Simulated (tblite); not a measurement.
```xyz
11
charge 0, multiplicity 2
N     2.7402   -0.7181    1.2718
C     1.9551   -0.5721    0.4514
Ge    0.6490   -0.3074   -0.9218
C    -0.6611    1.0286   -0.3281
Ge   -1.7316    0.2484    1.1944
H     0.0614   -1.6583   -1.2022
H     1.4293    0.1545   -2.1320
H    -0.1480    1.9346   -0.0051
H    -1.3234    1.2979   -1.1506
H    -0.6726   -0.3173    2.1856
H    -2.2929   -1.0883    0.6106
```

What structure does this define?

Formula C₂H₆Ge₂N. SMILES: `N#[C][GeH2][CH2][GeH2]`. Among its groups: nitrile. This geometry has C1 symmetry. It is an open-shell species. Coordination: 1 C linear; 1 Ge tetrahedral; 1 C tetrahedral; 1 Ge trigonal pyramidal.

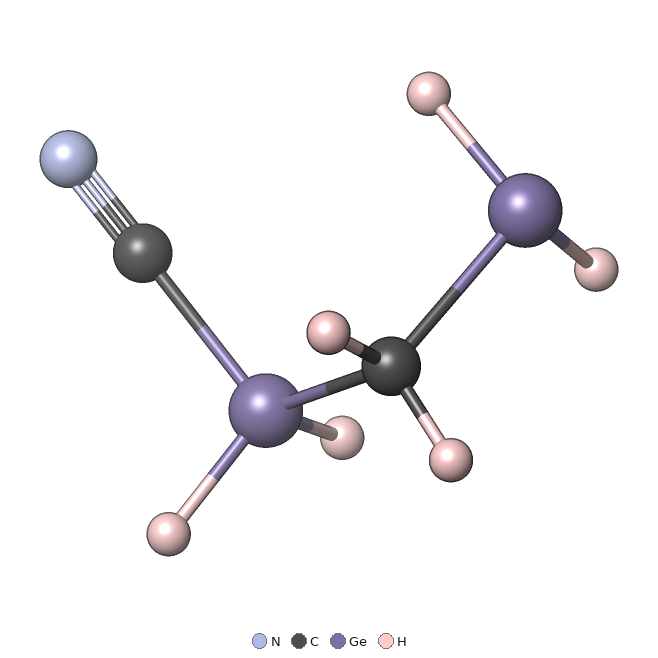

Simulated data, not a measurement (program: tblite).

The GFN2-xTB harmonic vibrations run behind this (11 atoms in its input) took 0.22 s of wall time on one thread of Arm Neoverse V2, with a peak memory of 0.18 GiB. The host was shared with other jobs.
